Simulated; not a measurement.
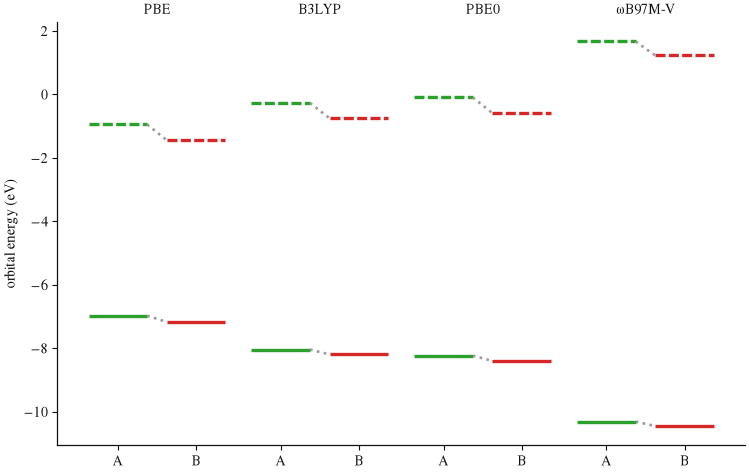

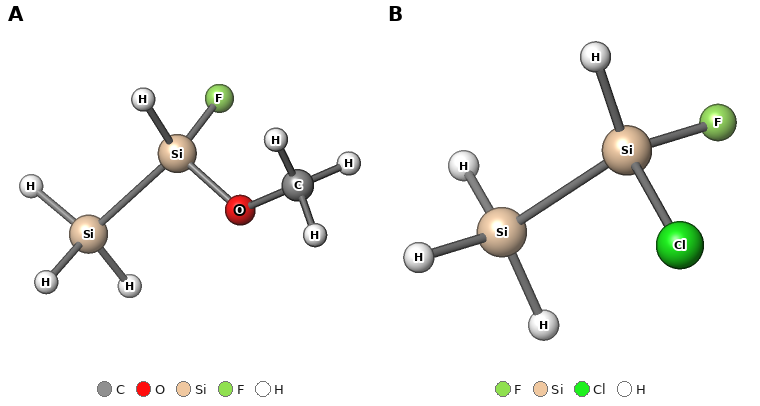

One change: A, CH₇FOSi₂ (SMILES CO[Si@@H](F)[SiH3]), becomes B, Si₂H₄ClF (SMILES F[Si@@H]([SiH3])Cl). CH₃O (bound through O) on Si is replaced by Cl. HOMO (solid) and LUMO (dashed) computed in def2-TZVPP at PBE0-D4/def2-TZVP geometries, both minima by their frequencies, gas phase. Empty levels above zero depend strongly on the basis.

What does the change do to HOMO and LUMO?

Answer. PBE: the HOMO falls by 0.19 eV, the LUMO falls by 0.50 eV, and the separation goes from 6.03 to 5.72 eV. B3LYP: the HOMO falls by 0.16 eV, the LUMO falls by 0.48 eV, and the separation goes from 7.77 to 7.44 eV. PBE0: the HOMO falls by 0.16 eV, the LUMO falls by 0.49 eV, and the separation goes from 8.14 to 7.81 eV. ωB97M-V: the HOMO falls by 0.14 eV, the LUMO falls by 0.44 eV, and the separation goes from 11.98 to 11.68 eV.

Do the functionals agree on the effect?

Answer. They agree on the direction for both levels; the HOMO shift lies between −0.19 and −0.14 eV and the LUMO shift between −0.50 and −0.44 eV, while the separations themselves differ by up to 6.0 eV between functionals.

Caveats: one conformer of each flexible molecule.
